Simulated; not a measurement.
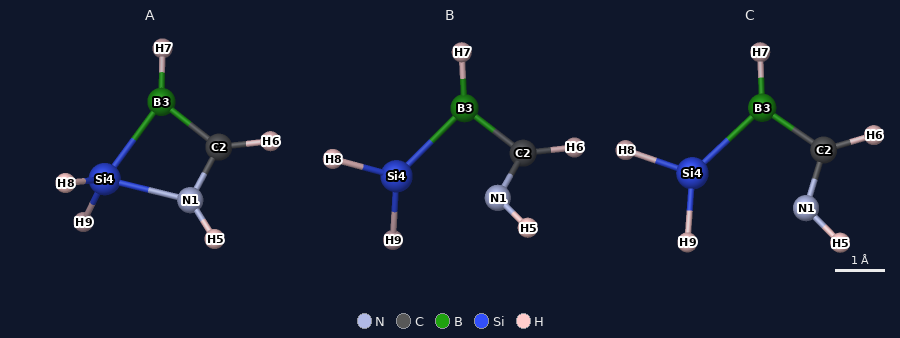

3 geometries from one relaxation of CH$_{5}$BNSi (charge +1), in shuffled order. Style: ball-and-stick. Shown face on.

Computed with RKS PBE0-D4/def2-TZVP. Settings: force threshold 0.005 eV/Å; at most 200 steps.

Put them in the order of the run, from the start to the converged end.

Answer. C, B, A. They are steps 0, 10, 24, at +48.4 kcal/mol, +21.3 kcal/mol relative to the last. The atom that moves furthest after the best rigid fit is H8 (1.73 Å). By element the largest moves are H 1.73 Å, N 0.41 Å, B 0.32 Å, Si 0.29 Å, C 0.13 Å. Near-neighbour distances that change, for instance: N1–Si4 2.486 → 1.886 Å, C2–Si4 2.777 → 2.471 Å, C2–B3 1.564 → 1.610 Å, B3–Si4 1.996 → 2.029 Å. New bonds form, among them: N1–Si4 (2.49 → 1.89 Å). Bond angles that change, for instance: C2–B3–Si4 101.8° → 84.7°, B3–Si4–H9 137.3° → 121.3°, Si4–B3–H7 131.2° → 145.1°. Groups turn about B3–Si4 by about 90°. The energy falls by 48.4 kcal/mol in 23 accepted moves (24 points after the start). The largest force component goes from 1.2 to 0.0048 eV/Å. The line search rejected the trial step at point 19 of the run. The forces were under the threshold at step 22, but the run went on from there. Cost: 90 s on 2 threads of Arm Neoverse V1, on a shared host.
